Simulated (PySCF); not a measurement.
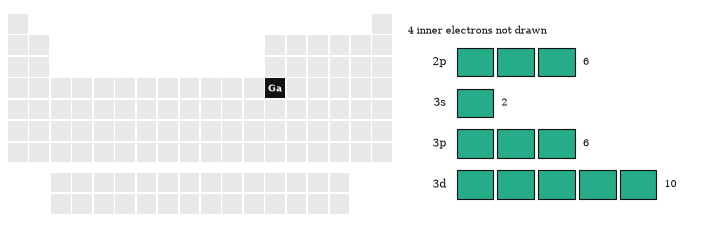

Fig. 1: Left, the place of gallium in the periodic table; right, the outer shells of the nominal configuration: a box for each of the 2l + 1 orbitals, shaded by the share of the shell that is filled, with the electron count at the right.

Run report: Ga³⁺, atomic calculation

Ga³⁺, configuration 1s2 2s2 2p6 3s2 3p6 3d10, multiplicity 1. Computed at this level: unrestricted M06-2X, STO-3G, non-relativistic, point nucleus (PySCF).

Input:
```python
from pyscf import gto, scf, dft, mp, cc
import basis_set_exchange as bse
mol = gto.M(atom="Ga 0 0 0", charge=3, spin=0, symmetry="D2h",
            basis=gto.basis.parse(bse.get_basis("STO-3G", elements=["Ga"], fmt="nwchem", header=False)))
mf = dft.UKS(mol, xc="M062X")
mf.irrep_nelec = {'Ag': (5, 5), 'B1g': (1, 1), 'B2g': (1, 1), 'B3g': (1, 1), 'B1u': (2, 2), 'B2u': (2, 2), 'B3u': (2, 2)}
mf.kernel()
```

The script is an equivalent of what the driver set up; the driver started from orbitals of its own, so the log can be shorter than this script's would be, and it computed the properties (radii, ⟨L²⟩, response) afterwards. It held the occupations shell by shell, which the script's counts by irreducible representation don't always enforce.

Launched within a batch (the task file carries these settings):
```bash
OMP_NUM_THREADS=1 python <driver script> TASK.json OUT
```

The program's output (extracts):
```
damping factor = 0
level_shift factor = 0
DIIS = <class 'pyscf.scf.diis.CDIIS'>
diis_start_cycle = 1
diis_space = 10
diis_damp = 0
SCF conv_tol = 1e-09
SCF conv_tol_grad = None
number electrons alpha = 14  beta = 14
XC functionals = M062X
    Y. Zhao and D. G. Truhlar.,  Theor. Chem. Acc. 120, 215 (2008)
    Y. Zhao and D. G. Truhlar.,  Theor. Chem. Acc. 120, 215 (2008)
cycle= 1 E= -1900.10848621996  delta_E= -0.00268  |g|= 0.00153  |ddm|= 0.045
cycle= 2 E= -1900.10848666152  delta_E= -4.42e-07  |g|= 2.5e-05  |ddm|= 0.000549
cycle= 3 E= -1900.10848666161  delta_E= -8.66e-11  |g|= 4.19e-07  |ddm|= 7.03e-06
converged SCF energy = -1900.10848666161  <S^2> = -8.8817842e-15  2S+1 = 1
```

Outcome:

| quantity | value |
| --- | --- |
| outcome | converged |
| total energy | −1900.1085 hartree |
| kinetic energy | 1897.4313 hartree |
| SCF iterations | 3 |
| hardware | 1 thread of Intel Xeon, 108 GiB of memory available, shared host |

What is odd here:

The input is odd on purpose: minimal basis. The program ran to the end. Its numbers are those of this setting; this run alone doesn't show how far the oddity moves them.

Cost: the PySCF run behind this needed 0.18 s of wall time on one thread of Intel Xeon Platinum 8559C. The machine was shared with other jobs, which can slow a run. Work shared with other runs, such as the integrals, isn't counted.
